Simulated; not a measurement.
# Amorphous 50ZnO–25In₂O₃–25Ga₂O₃ (mol %): distribution of bond angles

Amorphous 50ZnO–25In₂O₃–25Ga₂O₃ (mol %) at 5.72 g/cm³. 84 atoms were held at 2600 K for 0.7 ps with the machine-learned potential MACE-MP-0b2 and cooled to 300 K within 2.7 ps, which gives the atoms little time to settle. After that the atoms were relaxed with PBE in the fixed cell.

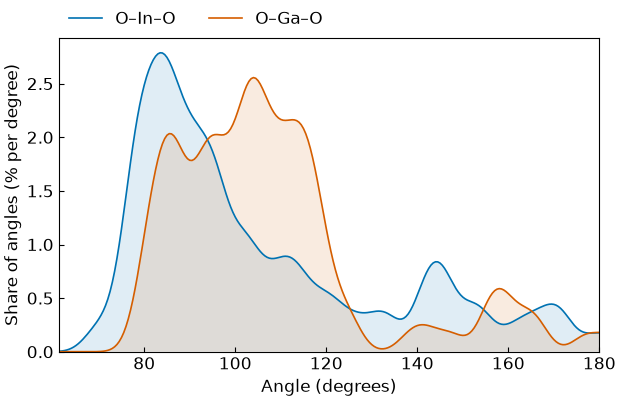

The O–In–O angles average 105.3° with a standard deviation of 27.5°; 6 of the 12 In atoms have five neighbours, 4 six and 2 four, counted to 2.6 Å. The O–Ga–O angles average 107.6° with a standard deviation of 21.7°; 8 of the 12 Ga atoms have four neighbours, 3 five and 1 six, counted to 2.4 Å. The curves are smoothed by 3°.

Unless a measurement is named, the values are calculated.

Run time: 6.1 min on 4 threads of Arm Neoverse V1, shared host (relaxation of atoms, PBE, ZnInGaO4, 84 atoms, k-mesh 1×1×1, cutoff 420 eV).
